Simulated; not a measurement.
**Run report: Mg$_{2}$I, single-point calculation**

- system: Mg$_{2}$I (P4/mmm, 3 atoms in the cell)
- method: DFT, PBE, plane waves, PAW, no spin polarisation

The structure was made by a generator, so it may or may not be a known phase. Figures and captions count atoms from 1; the log counts them from 0 in places.

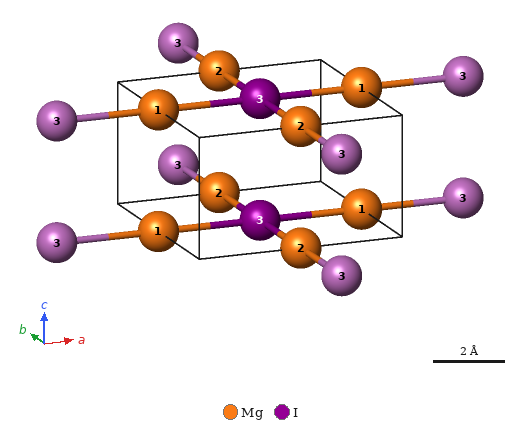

**Figure 1.** The structure as given in the input (ball-and-stick view of the cell of the calculation, seen slightly off an axis; neighbours outside the cell are drawn fainter; atoms are numbered from 1 in the order of the input). Near neighbours in the crystal (not all of them lie inside the picture): Mg has 2 I at 3.11 Å; I has 4 Mg at 3.11 Å.

Input file:
```yaml
crystal:
  lattice:
    - [6.2219531803, 0.0, 0.0]
    - [0.0, 6.2219531803, 0.0]
    - [0.0, 0.0, 3.5919490134]
  atoms:
    - { symbol: Mg, position: [0.0, 0.5, 0.0] }
    - { symbol: Mg, position: [0.5, 0.0, 0.0] }
    - { symbol: I, position: [0.5, 0.5, 0.0] }
basis:
  ecutwfc: 420
  xc_grid: 2
kpoints:
  mp_grid: { grid: [8, 8, 12] }
hamiltonian:
  xc: pbe
scf:
  occupations: { method: gaussian, width: 0.1 }
  n_extra_bands: 32
output:
  forces: true
  eigenvalues: true
  stress: true
```

Launched with:
```bash
dft run input.yaml --threads 1 --pin off --max-ram 2048MiB --backend cpu --events-out ev --progress --plain --runs-dir out
```

The program's output:
```
scf.n_extra_bands = 32 over 19 filled bands (N_el = 37.0): the run solves 51 bands
Engine: dft, x86_64-unknown-linux-gnu
Pseudopotentials: kind: paw
Pseudopotential: Mg, paw, valence charge 10, recommended cutoff 420 eV (normal), Mg.paw
Pseudopotential: I, paw, valence charge 17, recommended cutoff 420 eV (normal), I.paw
Functional definition: PBE
  parameter kappa = 0.804
  parameter beta = 0.06672455060314922
  exchange = pbe_x(kappa = kappa, mu = beta*pi^2/3)
  correlation = pbe_c(beta = beta)
Crystal: 3 atoms, lattice volume = 139.054 Å³
Basis set: ecut = 420 eV, 2673 PW (Γ), exchange–correlation on 90×90×50 points (8 copies of the dense FFT grid, shifted against one another)
Bands: 51, of which v1, the nominal top of the filled ones, is band 19 counted from 1 (18 counted from 0)
Symmetry: 16 space group operations
Space group: P4/mmm (ITA 123), of the structure as read, at distance tolerance 5.2e-5 Å
k-points: 105 of 768
Non-local potential: Mg, projectors of the file, l = 0: 3, l = 1: 2, l = 2: 1
Non-local potential: I, projectors of the file, l = 0: 2, l = 1: 2, l = 2: 2, l = 3: 2
PAW form: soft (Blöchl's): semilocal exchange-correlation on the pseudo side does not see the compensation charge
PAW one-centre angular grid: Mg, 110 points (default); XC on 64 Gauss nodes
PAW one-centre angular grid: I, 590 points (default); XC on 64 Gauss nodes
Initial density: superposition of atomic densities (neutral atoms: chi_scale 0, normalization atom), corrected by the library's trained network
Initial wavefunctions: pseudopotential atomic-orbital guess
Functional: x = pbe(κ = 0.804, μ = 0.2195149727645171), c = pbe(β = 0.06672455060314922)
SCF iter   1: F=—  HF=-11359.498970 eV  |F-HF|=—  |Δ(HF+E_count)|=         —  Δρ=2.11e-3  dr2=1.62e-2  ethr=1.77e-3  ⟨swp⟩=6.4  Hψ=25806  notcnv=0  defer=1083
preconditioner: auto → LDOS  [metal: Δε(μ)=0.019 eV  Ē_g=13.374 eV  σ=0.100 eV  W_gap=0.11  n_scr=22 (ndim 8)  ℏωp=9.4 eV  f_vac=0.161  D(μ)=2.02/eV (n_scr^D=8)  β→1.0]
SCF iter   2: F=—  HF=-11359.499434 eV  |F-HF|=—  |Δ(HF+E_count)|=   4.64e-4  Δρ=9.27e-4  dr2=3.13e-3  ethr=4.37e-5  ⟨swp⟩=2.0  Hψ=6812  notcnv=0  defer=1736
SCF iter   3: F=—  HF=-11359.499332 eV  |F-HF|=—  |Δ(HF+E_count)|=   1.02e-4  Δρ=4.47e-4  dr2=6.21e-4  ethr=8.45e-6  ⟨swp⟩=2.0  Hψ=4430  notcnv=0  defer=1736
SCF iter   4: F=—  HF=-11359.499276 eV  |F-HF|=—  |Δ(HF+E_count)|=   5.63e-5  Δρ=1.42e-4  dr2=4.76e-5  ethr=1.68e-6  ⟨swp⟩=2.0  Hψ=4431  notcnv=0  defer=1736
SCF iter   5: F=—  HF=-11359.499254 eV  |F-HF|=—  |Δ(HF+E_count)|=   2.21e-5  Δρ=4.13e-5  dr2=2.62e-6  ethr=1.29e-7  ⟨swp⟩=2.0  Hψ=4447  notcnv=0  defer=1736
SCF iter   6: F=—  HF=-11359.499254 eV  |F-HF|=—  |Δ(HF+E_count)|=   6.42e-7  Δρ=7.16e-6  dr2=1.00e-7  ethr=7.09e-9  ⟨swp⟩=2.0  Hψ=4451  notcnv=0  defer=1736
SCF iter   7: F=-11359.499255 eV  HF=-11359.499255 eV  |F-HF|=3.56e-9  |Δ(HF+E_count)|=   9.52e-8  Δρ=1.20e-6  dr2=3.27e-9  ethr=2.70e-10  ⟨swp⟩=12.8  Hψ=34696  notcnv=0
SCF 1 converged in 7 iterations: F = -11359.499255 eV  dr2 = 3.27e-9
  greatest PAW one-centre occupation: 1.000 electrons in one spin orbital (limit 2), on the Mg atom at site 1 (counted from 0), in its partial waves of l = 0
```

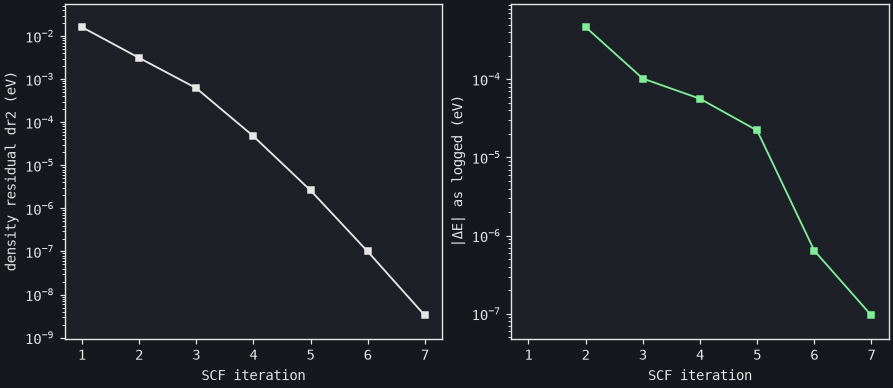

**Figure 2.** Convergence of the self-consistent field: density residual dr2 and size of the energy change against the SCF iteration. The residual falls at every step.

```
SCF converged after 7 iterations
Free energy (F): -11359.499255 eV
Harris-Foulkes:  -11359.499255 eV  (|F-HF|=3.56e-9)
Internal energy: -11359.489244 eV  (E = F + TS)
E sigma→0 (E₀):  -11359.494249 eV
Entropy (-TS):   -0.010010 eV (-3.337 meV/atom)
Fermi energy:    2.850751 eV
--- Per-component energies (eV) ---
  E_band       = -1232.165393
  E_kinetic    = 335.875861
  E_local      = -6543.525482  (includes V_loc(G=0)·N_el)
  E_nonlocal   = 102.348200
  E_hartree    = 2774.203749
  E_xc         = -181.869239
  E_vxc        = -197.882206  (∫ρ·V_xc dr)
  E_paw        = -5403.272302  (= ΣΔE_a)
  E_vpaw       = -477.392512  (= ΣTr[D̂ρ^β])
  E_aug_tail   = -0.000011  (compensation charges beyond the density's cutoff)
  E_ewald      = -2443.250020
  E_smearing   = -0.010010  (= −TS)
  E_closure    = 0.000000  (closes the sum)
  Σ components = -11359.499255   (vs F -11359.499255, Δ=0.00e0)
--- Forces (eV/Å), atoms counted from 1 ---
  atom   1  Mg     0.00000000     0.00000000     0.00000000
  atom   2  Mg     0.00000000     0.00000000     0.00000000
  atom   3  I      0.00000000    -0.00000000     0.00000000
  max |Σ_I F_I| component: 1.92e-28 eV/Å
--- Stress (GPa, compression-positive) ---
        0.000290       0.000000       0.000000
        0.000000       0.000290       0.000000
        0.000000       0.000000       0.006206
  P = ⅓ Tr σ = 0.0023 GPa (0.023 kbar)
--- Band table (eV; the first three rows and the last of 105) ---
  k-point 0: bands = ["-74.0505", "-74.0505", "-42.6937", "-42.6921", "-42.5814", "-42.5814", "-42.5506", "-40.8369", "-40.8369", "-40.7969", "-40.7969", "-40.7953", "-40.7953", "-10.6494", "-1.3975", "-1.3975", "0.0155", "1.1316", "2.0816", "5.0213", "5.0213", "6.5120", "6.7303", "8.6690", "9.2372", "9.2372", "10.6347", "10.7399", "11.3940", "11.6269", "12.3199", "12.3199", "13.0808", "13.7228", "13.7228", "13.9817", "15.9252", "16.0759", "16.0759", "16.5202", "16.5202", "16.6368", "16.9358", "16.9358", "17.5064", "17.9578", "17.9908", "18.1009", "18.1009", "19.0820", "19.1747"]
  k-point 1: bands = ["-74.0505", "-74.0505", "-42.6937", "-42.6921", "-42.5815", "-42.5815", "-42.5502", "-40.8369", "-40.8369", "-40.7969", "-40.7969", "-40.7956", "-40.7956", "-10.6132", "-1.3539", "-1.3539", "0.0736", "1.2112", "1.7390", "5.0856", "5.0856", "6.5809", "6.8141", "8.6892", "9.1736", "9.1736", "9.9306", "10.2376", "11.4256", "11.4256", "11.5146", "12.2162", "13.8628", "14.3094", "14.8126", "14.8126", "14.9424", "14.9424", "15.9857", "16.1972", "16.8760", "16.8760", "16.9738", "17.1553", "17.1553", "17.2997", "17.6220", "19.0064", "19.0064", "19.3195", "20.2814"]
  k-point 2: bands = ["-74.0505", "-74.0504", "-42.6937", "-42.6921", "-42.5817", "-42.5817", "-42.5491", "-40.8368", "-40.8368", "-40.7968", "-40.7968", "-40.7962", "-40.7962", "-10.5110", "-1.2297", "-1.2297", "0.1659", "1.0533", "1.4491", "5.2735", "5.2735", "6.7845", "6.9998", "7.8237", "8.6210", "8.8092", "8.8092", "10.5933", "10.5933", "11.1396", "11.7043", "12.7271", "13.4038", "13.4038", "14.4360", "14.8775", "15.2288", "16.1622", "16.6327", "16.6327", "16.6546", "17.1077", "17.1077", "17.2806", "17.4869", "17.4869", "17.9487", "19.0165", "19.0165", "19.6513", "19.9529"]
  k-point 104: bands = ["-74.0503", "-74.0503", "-42.6937", "-42.6920", "-42.5828", "-42.5828", "-42.5443", "-40.8367", "-40.8365", "-40.7989", "-40.7989", "-40.7967", "-40.7963", "-10.0057", "-1.5221", "-0.9945", "-0.9945", "3.2022", "3.2022", "4.3603", "5.1248", "5.1248", "5.9509", "6.8123", "7.2894", "8.9461", "9.3458", "10.1211", "10.1211", "10.3059", "11.1209", "11.3020", "11.3020", "11.3627", "12.9796", "12.9796", "13.3988", "15.9042", "15.9042", "16.0994", "17.9874", "18.1340", "19.2875", "19.4784", "19.4868", "19.4868", "19.5570", "19.5570", "20.7334", "20.8438", "22.8533"]
```

Summary:

```tsv
quantity	value
outcome	converged
space group (tolerance 0.01 Å)	P4/mmm (123)
electrons treated	37
free energy	−11359.4993 eV
Fermi energy	2.851 eV
gap on the k-point mesh	none (metallic)
pressure	0.00 GPa
largest force (length of the vector)	under 0.001 eV/Å
hardware	1 thread of Intel Xeon (Granite Rapids), 16 GiB of memory available, shared host
wall time	14 s
peak memory	0.9 GiB
```

Settings chosen away from the usual ones: basis.xc_grid set to 2; scf.n_extra_bands set to 32. The cell holds an odd number of electrons but the run has no spin polarisation, so it comes out as a metal.
